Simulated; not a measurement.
```json
{"atom": "N", "x (Å)": "-2.8784", "y (Å)": "-1.7968", "z (Å)": "0.6063"}
{"atom": "O", "x (Å)": "-1.8640", "y (Å)": "0.7896", "z (Å)": "-1.0047"}
{"atom": "Sn", "x (Å)": "-2.4144", "y (Å)": "0.3319", "z (Å)": "0.8113"}
{"atom": "H", "x (Å)": "-2.8786", "y (Å)": "-2.4484", "z (Å)": "1.4001"}
{"atom": "H", "x (Å)": "-2.5486", "y (Å)": "-2.2770", "z (Å)": "-0.2404"}
```

Geometry: BLYP-D3(BJ)/def2-SVPD; core potentials replace the inner electrons of Sn.

These are results of isolated molecule in a Gaussian basis; Kohn-Sham density functional theory, functional PBE0, not measurements.

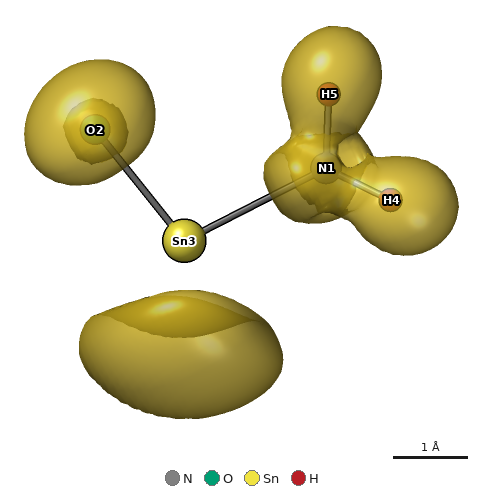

H2NOSn (charge −1). Isosurface of the ELF at 0.75 (yellow), seen across its widest extent. Core shells and regions of very low density are left out.

Question: What do the ELF domains correspond to?

Answer: The ELF exceeds this value in one lobe on Sn, pointing away from the bonds (lone pairs), one region wrapped around O (its valence shell) and one joined region spread over several atoms (H, N), in which their bonds and any lone pairs are merged.

Values along some short contacts:
Sn–O (1.95 Å): the ELF peaks at about 0.80 in the valence shell of O, 0.6 Å from its nucleus, and drops to about 0.15 between the two atoms. Sn–N (2.19 Å): the ELF peaks at about 0.90 in the valence shell of N, 0.7 Å from its nucleus, and drops to about 0.15 between the two atoms.

Run time: the run behind this (5 atoms in its input) took 4.8 s of wall time on one thread of Arm Neoverse V1. Launch command: `dft run input.yaml --threads 1 --pin off --max-ram 2610MiB --events-out events.jsonl --progress --plain --runs-dir runs`. The host was shared with other jobs. The program was a development build.
